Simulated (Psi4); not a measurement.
Property calculation, with input and output: CH3AlCl2

The run: property calculation of CH3AlCl2. Method and program: PBE0/def2-TZVPP, RKS, dispersion D4 (Psi4 1.11).

The geometry was optimised with PBE0/def2-TZVP.

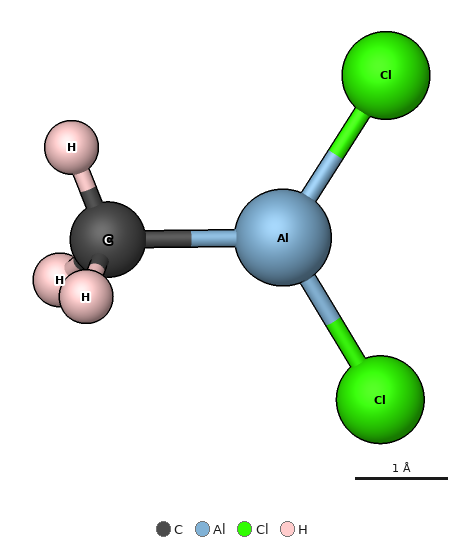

The input geometry (ball-and-stick view, seen at a tilt). Sticks mark near contacts. Bond lengths as drawn: Al–C 1.93 Å, Al–Cl 2.09 Å and C–H 1.09 Å.

**Key numbers**

- outcome: converged
- total energy: −1202.487048 hartree
- dispersion energy: −0.004983 hartree
- basis functions: 199
- HOMO: −8.87 eV
- LUMO: −0.87 eV
- dipole moment: 2.05 D
- hardware: 2 threads of AMD EPYC (Zen 3), 176 GiB of memory available, shared host
- wall time: 16 s (CPU time 46 s)
- peak memory: 1.9 GiB

**Input (job.py)**
```python
import psi4

psi4.set_memory('3300 MB')
psi4.set_num_threads(2)
psi4.set_output_file('psi4.out', False)

with open('ch3alcl2.xyz') as f:
    atoms = ''.join(f.readlines()[2:])
m = psi4.geometry('0 1\n' + atoms + 'symmetry c1')

psi4.set_options({
    'reference': 'rks',
    'scf_type': 'df',
    'dft_radial_points': 99,
    'dft_spherical_points': 590,
})

e, wfn = psi4.energy('pbe0-d4/def2-TZVPP', molecule=m, return_wfn=True)
psi4.oeprop(wfn, 'DIPOLE', 'MULLIKEN_CHARGES', 'LOWDIN_CHARGES', 'WIBERG_LOWDIN_INDICES')
print(f'total energy {e:.8f} hartree = {e * 27.211386:.5f} eV')
```

**File ch3alcl2.xyz**
```
7
CH3AlCl2
C     -0.199710     0.922570    -0.143800
Al     0.153540    -0.953380     0.129730
Cl     1.764630    -1.595490     1.295860
Cl    -1.032560    -2.455250    -0.710150
H     -1.077820     1.083360    -0.771410
H     -0.359530     1.424540     0.814590
H      0.659650     1.406050    -0.617090
```

Launched with:
```bash
python job.py
```

**Output**
```
Psi4 1.11 release

   => Loading Basis Set <=

    Name: DEF2-TZVPP
    Role: ORBITAL
    Keyword: BASIS

   => PBE0-D4(BJ,EEQ)ATM: Empirical Dispersion <=

        a1 =       0.400856
        a2 =       5.029288
       alp =      16.000000
        s6 =       1.000000
        s8 =       1.200655
        s9 =       1.000000
        ga =       3.000000
        gc =       2.000000
        wf =       6.000000

         ---------------------------------------------------------
                                   SCF
                              RKS Reference
                        2 Threads,   3147 MiB Core
         ---------------------------------------------------------

  ==> Geometry <==

    Molecular point group: c1
    Full point group: C1

    Geometry (in Angstrom), charge = 0, multiplicity = 1:

       Center              X                  Y                   Z               Mass
    ------------   -----------------  -----------------  -----------------  -----------------
         C           -0.436992854309     2.283605126765    -0.337451905448    12.000000000000
         AL          -0.083742854309     0.407655126765    -0.063921905448    26.981538530000
         CL           1.527347145691    -0.234454873235     1.102208094552    34.968852682000
         CL          -1.269842854309    -1.094214873235    -0.903801905448    34.968852682000
         H           -1.315102854309     2.444395126765    -0.965061905448     1.007825032230
         H           -0.596812854309     2.785575126765     0.620938094552     1.007825032230
         H            0.422367145691     2.767085126765    -0.810741905448     1.007825032230

  Running in c1 symmetry.

  Rotational constants: A =      0.13175  B =      0.07551  C =      0.04843 [cm^-1]
  Rotational constants: A =   3949.76584  B =   2263.69149  C =   1451.85031 [MHz]
  Nuclear repulsion =  238.579222393982292

  Charge       = 0
  Multiplicity = 1
  Electrons    = 56
  Nalpha       = 28
  Nbeta        = 28

  ==> Algorithm <==

  SCF Algorithm Type is DF.
  DIIS enabled.
  MOM disabled.
  Fractional occupation disabled.
  Guess Type is SAD.
  Energy threshold   = 1.00e-06
  Density threshold  = 1.00e-06
  Integral threshold = 1.00e-12

  ==> Primary Basis <==

  Basis Set: DEF2-TZVPP
    Blend: DEF2-TZVPP
    Number of shells: 71
    Number of basis functions: 199
    Number of Cartesian functions: 225
    Spherical Harmonics?: true
    Max angular momentum: 3

  ==> DFT Potential <==

   => LibXC <=

    Version 7.1.2

   => Composite Functional: PBE0-D4BJEEQATM <=

    PBE0-d4bjeeqatm Hyb-GGA Exchange-Correlation Functional

    Deriv               =              1
    GGA                 =           TRUE
    Meta                =          FALSE

    Exchange Hybrid     =           TRUE
    MP2 Hybrid          =          FALSE

   => Exchange Functionals <=

    0.7500   Perdew, Burke & Ernzerhof

   => Exact (HF) Exchange <=

    0.2500               HF

   => Correlation Functionals <=

    1.0000   Perdew, Burke & Ernzerhof

   => LibXC Density Thresholds  <==

    XC_HYB_GGA_XC_PBEH:  1.00E-15

   => Molecular Quadrature <=

    Radial Scheme          =       TREUTLER
    Pruning Scheme         =           NONE
    Nuclear Scheme         =       TREUTLER

    Blocking Scheme        =         OCTREE
    BS radius alpha        =              1
    Pruning alpha          =              1
    Radial Points          =             99
    Spherical Points       =            590
    Total Points           =         386446
    Total Blocks           =           2822
    Max Points             =            256
    Max Functions          =            179
    Weights Tolerance      =       1.00E-15

   => Loading Basis Set <=

    Name: (DEF2-TZVPP AUX)
    Role: JKFIT
    Keyword: DF_BASIS_SCF

  ==> Integral Setup <==

  DFHelper Memory: AOs need 0.149 GiB; user supplied 0.871 GiB.
  SCF_SUBTYPE=INCORE selected. In-core MEM_DF algorithm will be used.
  Using in-core AOs.

  ==> MemDFJK: Density-Fitted J/K Matrices <==

    J tasked:                   Yes
    K tasked:                   Yes
    wK tasked:                   No
    Memory [MiB]:               892
    Algorithm:                 Core
    Schwarz Cutoff:           1E-12
    Mask sparsity (%):       8.7624
    Fitting Condition:        1E-10

   => Auxiliary Basis Set <=

  Basis Set: (DEF2-TZVPP AUX)
    Blend: DEF2-UNIVERSAL-JKFIT
    Number of shells: 157
    Number of basis functions: 513
    Number of Cartesian functions: 614
    Spherical Harmonics?: true
    Max angular momentum: 4

  Cached 100.0% of DFT collocation blocks in 1.434 [GiB].

  Minimum eigenvalue in the overlap matrix is 4.9675790819E-04.
  Reciprocal condition number of the overlap matrix is 6.7632953197E-05.
    Using symmetric orthogonalization.

  ==> Pre-Iterations <==

  SCF Guess: Superposition of Atomic Densities via on-the-fly atomic UHF (no occupation information).

   -------------------------
    Irrep   Nso     Nmo
   -------------------------
     A        199     199
   -------------------------
    Total     199     199
   -------------------------

  ==> Iterations <==

                           Total Energy        Delta E     RMS |[F,P]|

   @DF-RKS iter SAD: -1201.94150982310680   -1.20194e+03   0.00000e+00
   @DF-RKS iter   1: -1202.16924738481066   -2.27738e-01   4.32116e-03 ADIIS/DIIS
   @DF-RKS iter   2: -1202.07537532126253    9.38721e-02   4.22523e-03 ADIIS/DIIS
   @DF-RKS iter   3: -1202.47929434785783   -4.03919e-01   6.24284e-04 ADIIS/DIIS
   @DF-RKS iter   4: -1202.48662014262641   -7.32579e-03   1.71150e-04 ADIIS/DIIS
   @DF-RKS iter   5: -1202.48702359442109   -4.03452e-04   4.03751e-05 DIIS
   @DF-RKS iter   6: -1202.48704503095678   -2.14365e-05   1.28199e-05 DIIS
   @DF-RKS iter   7: -1202.48704806621345   -3.03526e-06   2.51552e-06 DIIS
   @DF-RKS iter   8: -1202.48704816206168   -9.58482e-08   2.65559e-07 DIIS
  Energy and wave function converged.

  ==> Post-Iterations <==

   Electrons on quadrature grid:
      Ntotal   =   56.0000017136 ; deviation = 1.714e-06

    Orbital Energies [Eh]
    ---------------------

    Doubly Occupied:

       1A   -101.693914     2A   -101.693401     3A    -56.193423
       4A    -10.218953     5A     -9.521518     6A     -9.521024
       7A     -7.251987     8A     -7.251490     9A     -7.249363
      10A     -7.248852    11A     -7.248561    12A     -7.248084
      13A     -4.222152    14A     -2.756152    15A     -2.751209
      16A     -2.748224    17A     -0.841891    18A     -0.830103
      19A     -0.721459    20A     -0.453431    21A     -0.432236
      22A     -0.428676    23A     -0.390174    24A     -0.368843
      25A     -0.359392    26A     -0.344559    27A     -0.334235
      28A     -0.326140

    Virtual:

      29A     -0.032112    30A     -0.018457    31A      0.053833
      32A      0.064024    33A      0.099986    34A      0.102013
      35A      0.110070    36A      0.139994    37A      0.161955
      38A      0.162044    39A      0.171973    40A      0.183345
      41A      0.207820    42A      0.209537    43A      0.241259
      44A      0.246217    45A      0.261490    46A      0.267003
      47A      0.315113    48A      0.357161    49A      0.361147
      50A      0.383648    51A      0.392869    52A      0.408115
      53A      0.425953    54A      0.428664    55A      0.434854
      56A      0.455704    57A      0.460472    58A      0.473821
      59A      0.530178    60A      0.540326    61A      0.553692
      62A      0.558371    63A      0.563583    64A      0.573623
      65A      0.588822    66A      0.617675    67A      0.682351
      68A      0.712741    69A      0.717501    70A      0.724303
      71A      0.776453    72A      0.794529    73A      0.827241
      74A      0.852377    75A      0.853112    76A      0.905799
      77A      0.912246    78A      0.924038    79A      0.988281
      80A      0.990739    81A      1.011569    82A      1.015031
      83A      1.022024    84A      1.042084    85A      1.098854
      86A      1.143721    87A      1.183403    88A      1.209454
      89A      1.223047    90A      1.309617    91A      1.401295
      92A      1.440698    93A      1.452839    94A      1.463943
      95A      1.509339    96A      1.560194    97A      1.754649
      98A      1.779522    99A      1.783759   100A      1.794936
     101A      1.821818   102A      1.862640   103A      1.879797
     104A      1.880108   105A      1.892131   106A      1.918987
     107A      1.941945   108A      1.964144   109A      1.996761
     110A      2.055346   111A      2.063739   112A      2.092053
     113A      2.092483   114A      2.097845   115A      2.102810
     116A      2.117812   117A      2.143721   118A      2.184107
     119A      2.225395   120A      2.239027   121A      2.242593
     122A      2.264018   123A      2.266786   124A      2.273143
     125A      2.328394   126A      2.380713   127A      2.397456
     128A      2.453036   129A      2.488489   130A      2.552112
     131A      2.572562   132A      2.621422   133A      2.721506
     134A      2.766341   135A      2.804569   136A      2.838396
     137A      2.877173   138A      2.899591   139A      2.960583
     140A      2.980399   141A      3.092703   142A      3.116346
     143A      3.170430   144A      3.235171   145A      3.276664
     146A      3.288604   147A      3.322848   148A      3.395223
     149A      3.461790   150A      3.511858   151A      3.539657
     152A      3.549554   153A      3.638345   154A      3.821530
     155A      3.824858   156A      3.848380   157A      3.856824
     158A      3.929648   159A      3.973547   160A      4.037127
     161A      4.097170   162A      4.125829   163A      4.188881
     164A      4.252185   165A      4.532532   166A      4.548562
     167A      4.588399   168A      5.052966   169A      5.074111
     170A      5.088499   171A      5.127187   172A      5.176630
     173A      5.322331   174A      5.351671   175A      5.602929
     176A      5.614238   177A      8.078236   178A      8.090361
     179A      8.093746   180A      8.100518   181A      8.183006
     182A      8.197260   183A      8.197595   184A      8.207312
     185A      8.231752   186A      8.268827   187A      8.328058
     188A      9.219855   189A      9.516688   190A      9.604742
     191A     10.774825   192A     10.783377   193A     10.807595
     194A     10.866144   195A     11.129495   196A     11.205763
     197A     23.433713   198A     24.802109   199A     25.030767

    Final Occupation by Irrep:
              A
    DOCC [    28 ]
    NA   [    28 ]
    NB   [    28 ]

  @DF-RKS Final Energy: -1202.48704816206168

   => Energetics <=

    Nuclear Repulsion Energy =            238.5792223939822918
    One-Electron Energy =               -2137.3212461706007161
    Two-Electron Energy =                 757.7239593903979085
    DFT Exchange-Correlation Energy =     -61.4640004012268690
    Empirical Dispersion Energy =          -0.0049833746144148
    VV10 Nonlocal Energy =                  0.0000000000000000
    Total Energy =                      -1202.4870481620616829

Computation Completed

Properties will be evaluated at   0.000000,   0.000000,   0.000000 [a0]

Properties computed using the SCF density matrix

 Multipole Moments:

 ------------------------------------------------------------------------------------
     Multipole            Electronic (a.u.)      Nuclear  (a.u.)        Total (a.u.)
 ------------------------------------------------------------------------------------

 L = 1.  Multiply by 2.5417464519 to convert [e a0] to [Debye]
 Dipole X            :          1.4002909           -1.5544695           -0.1541786
 Dipole Y            :         -7.5513612            8.3352363            0.7838751
 Dipole Z            :          1.0864543           -1.2049965           -0.1185422
 Magnitude           :                                                    0.8076407

 ------------------------------------------------------------------------------------

	total time  =         14 seconds =       0.23 minutes

Properties will be evaluated at   0.000000,   0.000000,   0.000000 [a0]
OEProp: No title given, name of density matrix used for the following properties is 'SCF density'

 Multipole Moments:

 ------------------------------------------------------------------------------------
     Multipole            Electronic (a.u.)      Nuclear  (a.u.)        Total (a.u.)
 ------------------------------------------------------------------------------------

 L = 1.  Multiply by 2.5417464519 to convert [e a0] to [Debye]
 Dipole X            :          1.4002909           -1.5544695           -0.1541786
 Dipole Y            :         -7.5513612            8.3352363            0.7838751
 Dipole Z            :          1.0864543           -1.2049965           -0.1185422
 Magnitude           :                                                    0.8076407

 ------------------------------------------------------------------------------------
  Mulliken Charges: (a.u.)
   Center  Symbol    Alpha    Beta     Spin     Total
       1     C     3.22744  3.22744  0.00000 -0.45489
       2    AL     6.19898  6.19898  0.00000  0.60205
       3    CL     8.62090  8.62090  0.00000 -0.24180
       4    CL     8.62007  8.62007  0.00000 -0.24014
       5     H     0.44235  0.44235  0.00000  0.11531
       6     H     0.44510  0.44510  0.00000  0.10979
       7     H     0.44516  0.44516  0.00000  0.10968

   Total alpha = 28.00000, Total beta = 28.00000, Total charge = -0.00000

  Lowdin Charges: (a.u.)
   Center  Symbol    Alpha    Beta     Spin     Total
       1     C     3.07732  3.07732  0.00000 -0.15465
       2    AL     6.76792  6.76792  0.00000 -0.53583
       3    CL     8.34331  8.34331  0.00000  0.31339
       4    CL     8.34304  8.34304  0.00000  0.31391
       5     H     0.49014  0.49014  0.00000  0.01972
       6     H     0.48915  0.48915  0.00000  0.02169
       7     H     0.48912  0.48912  0.00000  0.02177

  Total alpha = 28.00000, Total beta = 28.00000, Total charge = -0.00000

  Wiberg Bond Indices using Orthogonal Lowdin Orbitals:

  Irrep: 1 Size: 7 x 7

                 1                   2                   3                   4                   5

    1     0.00000000000000     1.09435284881996     0.05496766144775     0.05386883505526     0.94949363394915
    2     1.09435284881996     0.00000000000000     2.02640028365994     2.02853327531089     0.14822076552555
    3     0.05496766144775     2.02640028365994     0.00000000000000     0.04485157176051     0.00558242011569
    4     0.05386883505526     2.02853327531089     0.04485157176051     0.00000000000000     0.00420727917684
    5     0.94949363394915     0.14822076552555     0.00558242011569     0.00420727917684     0.00000000000000
    6     0.94567862662769     0.15436575198542     0.00399773320733     0.00445027691320     0.09163187470417
    7     0.94549836067969     0.15461440586248     0.00399936460812     0.00443345257293     0.09165858261420

                 6                   7

    1     0.94567862662769     0.94549836067969
    2     0.15436575198542     0.15461440586248
    3     0.00399773320733     0.00399936460812
    4     0.00445027691320     0.00443345257293
    5     0.09163187470417     0.09165858261420
    6     0.00000000000000     0.09398848453483
    7     0.09398848453483     0.00000000000000

  Atomic Valences:

 #  #
 Irrep: 1
      1:    4.043859966579496
      2:    5.606487331164232
      3:    2.139799034799343
      4:    2.140344690789628
      5:    1.290794556085606
      6:    1.294112747972632
      7:    1.294192650872254
```

**Standard output**
```
total energy -1202.48704816 hartree = -32721.33923 eV
```

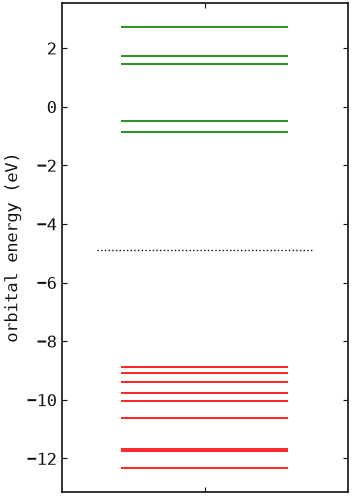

Orbital energies near the frontier; the dotted line parts filled from empty levels, and levels within 0.02 eV of each other stand side by side. Highest filled −8.87 eV, lowest empty −0.87 eV, 8.00 eV apart.

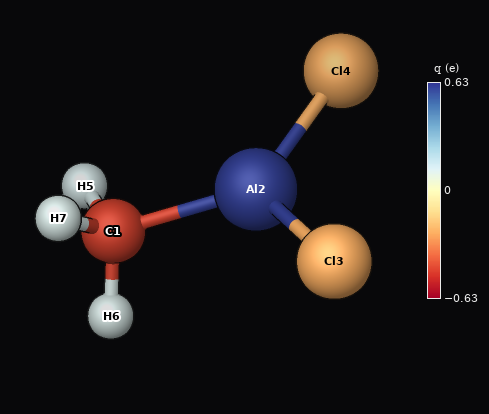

Mulliken charges, as the colour of each atom (ball-and-stick view, seen at a tilt; atoms are numbered from 1 in the order of the input). By element: C −0.45, Al +0.60, Cl −0.24 and H +0.11 to +0.12 e.
